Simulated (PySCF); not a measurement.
# C₂H₄BCl: one change and its effect

System: C₂H₄BCl, SMILES BC(=C)Cl.
Method of the first run: TDDFT PBE0/6-31G*, vertical, gas phase, core orbitals frozen in the response (PySCF 2.14.0).

The geometry comes from this level: PBE0-D3(BJ)/def2-SVP. Text and figures count atoms from 1; the logs count them from 0 in places.

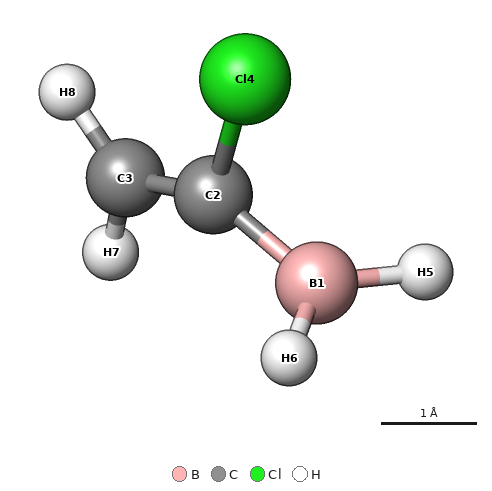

Fig. 1: The structure as given in the input (ball-and-stick view, seen at a tilt; atoms are numbered from 1 in the order of the input). Bond lengths as drawn: B–C 1.54 Å, B–H 1.21 Å, C–C 1.32 Å, C–Cl 1.79 Å and C–H 1.09 Å.

## Input file, the first run
```
{"job": {"kind": "uv", "xc": "PBE0", "basis": "6-31G*"}, "charge": 0, "multiplicity": 1}
B      2.038846     2.234492     0.995968
C      0.519875     2.246361     0.721809
C     -0.548994     1.546091     0.373890
Cl     0.445562     3.991667     1.093876
H      2.804842     2.484700     0.097799
H      2.438268     2.033875     2.116644
H     -0.435123     0.480299     0.159700
H     -1.542641     1.991652     0.291352
```

The first line tells a small driver script what to run in PySCF; the rest is the geometry in Å.

Command:
```bash
OMP_NUM_THREADS=1 python <driver script> task.json out
```

Hardware: 1 CPU thread, shared host.

## Output (the first run)
```
coarse grid: 7368 points
cycle   1  E = -563.3210365652  dE =  2.704e-01  |g| = 2.345e-01  |ddm| = 2.591e+00
cycle   2  E = -563.3202527991  dE =  7.838e-04  |g| = 2.508e-01  |ddm| = 4.324e-01
cycle   3  E = -563.3349571729  dE = -1.470e-02  |g| = 7.310e-02  |ddm| = 2.451e-01
cycle   4  E = -563.3364573402  dE = -1.500e-03  |g| = 1.422e-02  |ddm| = 8.606e-02
cycle   5  E = -563.3365058423  dE = -4.850e-05  |g| = 5.360e-03  |ddm| = 2.047e-02
cycle   6  E = -563.3365141835  dE = -8.341e-06  |g| = 1.050e-03  |ddm| = 8.202e-03
final grid: 66864 points
cycle   7  E = -563.3033082014  dE = -1.119e-05  |g| = 5.110e-03  |ddm| = 1.445e-02
cycle   8  E = -563.3033043435  dE =  3.858e-06  |g| = 6.423e-03  |ddm| = 1.312e-02
cycle   9  E = -563.3033157739  dE = -1.143e-05  |g| = 9.693e-04  |ddm| = 7.790e-03
cycle  10  E = -563.3033160053  dE = -2.314e-07  |g| = 2.221e-04  |ddm| = 9.720e-04
cycle  11  E = -563.3033160186  dE = -1.327e-08  |g| = 5.837e-05  |ddm| = 2.838e-04
cycle  12  E = -563.3033160196  dE = -1.002e-09  |g| = 1.307e-05  |ddm| = 8.309e-05
cycle  13  E = -563.3033160196  dE = -4.979e-11  |g| = 2.652e-06  |ddm| = 2.059e-05
converged SCF energy = -563.3033160196

Static polarisability (au): isotropic 44.251, principal 25.817 49.104 57.832

Singlet excitations
state   eV       nm        f      main configurations
  1   4.9108    252.5   0.00009   H->L 0.99
  2   6.4251    193.0   0.00028   H-2->L 0.96
  3   6.6129    187.5   0.00045   H->L+2 0.98
  4   6.6713    185.8   0.07162   H-1->L 0.81
  5   7.2664    170.6   0.04675   H-3->L 0.74, H->L+1 0.12, H-1->L 0.10
  6   7.3755    168.1   0.26883   H->L+1 0.74, H-3->L 0.15
  7   7.5602    164.0   0.00192   H-1->L+1 0.99
  8   8.2413    150.4   0.09184   H-2->L+1 0.77, H-1->L+2 0.17
  9   8.3366    148.7   0.00068   H-4->L 0.76, H-2->L+2 0.12, H-3->L+1 0.11
 10   8.3908    147.8   0.15047   H-1->L+2 0.79, H-2->L+1 0.14

Triplet excitations (Tamm-Dancoff, eV): 4.2408 4.7187 5.6128 5.7149
```

The input of the second run differs as follows (lines with − go, lines with + come):
```diff
-"basis": "6-31G*"
+"basis": "def2-TZVPD"
```

How does the second run compare with the first run?

The total energy of the second run is 46.9 kcal/mol lower, which measures the change of settings and not a stability. The HOMO goes from −7.54 to −7.71 eV. The LUMO goes from −1.10 to −1.44 eV. The dipole moment goes from 1.33 to 1.23 D. The lowest excitation goes from 4.91 to 4.81 eV. The strongest computed line goes from 7.38 to 6.79 eV (the strongest in each run, whichever transition that is). Diffuse functions give room to the loosely bound empty orbitals, which lowers the LUMO. The SCF takes 14 iterations against 13. The basis functions go from 68 to 193.

## Output (the second run)
```
coarse grid: 7368 points
cycle   1  E = -563.3677218377  dE =  2.604e-01  |g| = 2.451e-01  |ddm| = 2.400e+00
cycle   2  E = -563.3669707667  dE =  7.511e-04  |g| = 2.533e-01  |ddm| = 5.577e-01
cycle   3  E = -563.3811835396  dE = -1.421e-02  |g| = 7.669e-02  |ddm| = 2.124e-01
cycle   4  E = -563.3827149409  dE = -1.531e-03  |g| = 2.330e-02  |ddm| = 8.062e-02
cycle   5  E = -563.3828448083  dE = -1.299e-04  |g| = 6.938e-03  |ddm| = 2.483e-02
cycle   6  E = -563.3828576936  dE = -1.289e-05  |g| = 1.777e-03  |ddm| = 7.043e-03
cycle   7  E = -563.3828583526  dE = -6.590e-07  |g| = 4.070e-04  |ddm| = 2.056e-03
final grid: 66864 points
cycle   8  E = -563.3779806233  dE = -2.852e-05  |g| = 4.962e-03  |ddm| = 1.319e-01
cycle   9  E = -563.3779800847  dE =  5.386e-07  |g| = 4.836e-03  |ddm| = 1.062e-02
cycle  10  E = -563.3779858185  dE = -5.734e-06  |g| = 1.193e-03  |ddm| = 5.460e-03
cycle  11  E = -563.3779861389  dE = -3.204e-07  |g| = 2.515e-04  |ddm| = 9.858e-04
cycle  12  E = -563.3779861524  dE = -1.352e-08  |g| = 9.436e-05  |ddm| = 2.579e-04
cycle  13  E = -563.3779861547  dE = -2.286e-09  |g| = 2.482e-05  |ddm| = 9.793e-05
cycle  14  E = -563.3779861549  dE = -1.667e-10  |g| = 4.933e-06  |ddm| = 2.976e-05
converged SCF energy = -563.3779861549

Static polarisability (au): isotropic 56.674, principal 41.646 59.529 68.847

Singlet excitations
state   eV       nm        f      main configurations
  1   4.8079    257.9   0.00101   H->L 0.99
  2   6.2467    198.5   0.00212   H-2->L 0.91
  3   6.3620    194.9   0.00009   H->L+2 0.52, H->L+3 0.38
  4   6.4409    192.5   0.10435   H-1->L 0.71, H->L+1 0.16
  5   6.7936    182.5   0.25403   H->L+1 0.75, H-1->L 0.17
  6   6.9537    178.3   0.00291   H->L+3 0.58, H->L+2 0.38
  7   7.0775    175.2   0.03037   H-3->L 0.90
  8   7.1876    172.5   0.00046   H-1->L+1 0.98
  9   7.7614    159.7   0.02810   H->L+4 0.87
 10   7.8246    158.5   0.12681   H-2->L+1 0.86

Triplet excitations (Tamm-Dancoff, eV): 4.1666 4.6172 5.4918 5.5600
```

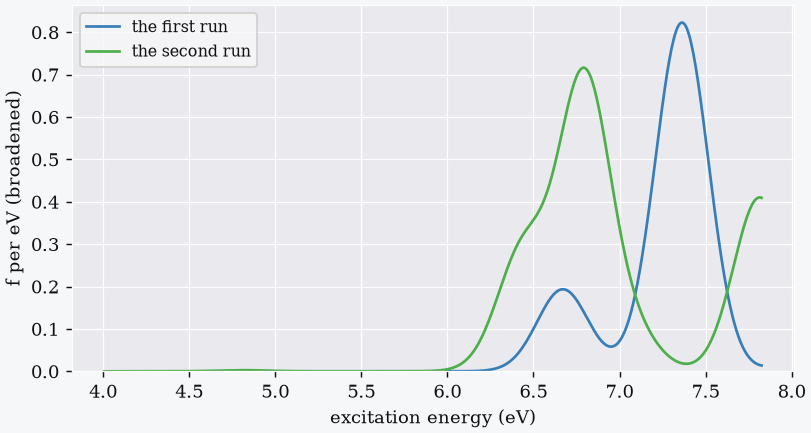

Fig. 2: Absorption of the two runs from their computed states, each broadened by a Gaussian of 0.35 eV full width; the range ends where the shorter list of states ends.

## The two runs side by side

```tsv
quantity	the first run	the second run
outcome	converged	converged
total energy (hartree)	−563.303316	−563.377986
HOMO (eV)	−7.54	−7.71
LUMO (eV)	−1.10	−1.44
dipole moment (D)	1.33	1.23
lowest excitation (eV)	4.91	4.81
SCF iterations	13	14
strongest computed line (eV)	7.38	6.79
basis functions	68	193
wall time (shared host)	3.8 s	16 s
```

Hardware used for the timed runs behind this: one thread of Arm Neoverse V1. The machines were shared with other jobs.
